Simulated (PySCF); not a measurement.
Input

```
{"job": {"kind": "epr", "basis": "pcH-1"}, "charge": 0, "multiplicity": 2}
C     -2.606371    -0.235053    -0.219176
S     -1.240682    -1.142086     0.555196
Si     0.356034     0.334968     0.429088
Si     2.339140    -0.880779     0.201845
As    -0.066620     1.857800    -1.245497
H     -2.740917     0.726326     0.273171
H     -2.397778    -0.095843    -1.279790
H     -3.498364    -0.841310    -0.099012
H      0.304827     0.957530     1.768095
H      2.810326    -0.797936    -1.185922
H      3.357701    -0.241297     1.037179
H      2.236145    -2.290301     0.566797
H      1.142171     2.648469    -0.819703
```

Command:

```sh
OMP_NUM_THREADS=1 python probes_run.py task.json out
```

Geometry: GFN2-xTB.

All numbers below come from PySCF 2.14.0, density-fitted response routines, UKS B3LYP, def2-TZVP-core on As, pcH-1 on C H S Si, non-relativistic, mean-field spin-orbit, GIAO.

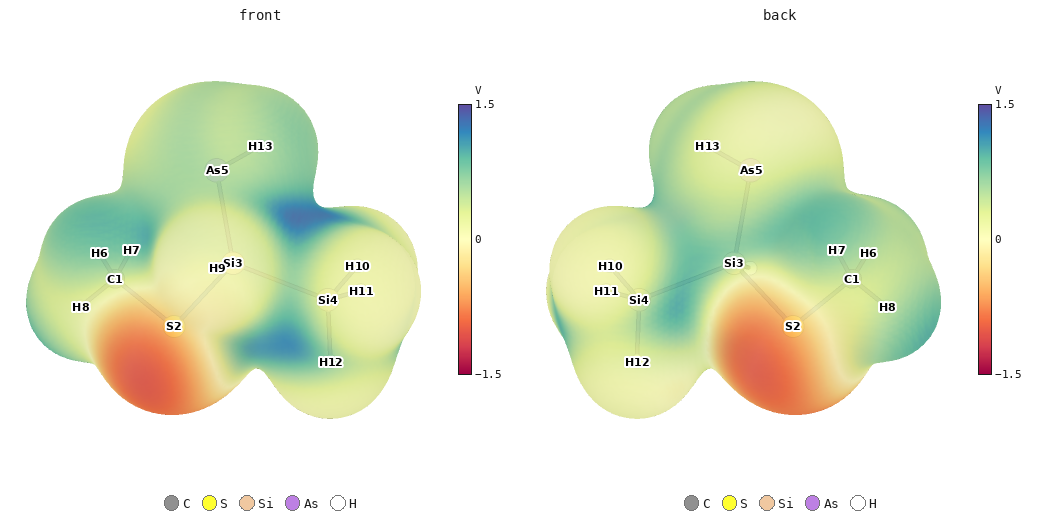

CH8AsSSi2 (doublet). The molecular electrostatic potential painted on the density surface at 0.002 e/bohr³, seen from the front and from behind; red is negative and blue positive.

### Describe the electrostatic potential map.

The most negative region (about −1.0 V, or −23 kcal/mol for a unit charge) lies over S2, the most positive (about +1.3 V, or +30 kcal/mol for a unit charge) over Si3 and Si4.

The PySCF run behind this (13 atoms in its input) took 3 min of wall time on one thread of Arm Neoverse V1, with a peak memory of 1.3 GiB. The host was shared, so the time is rough.
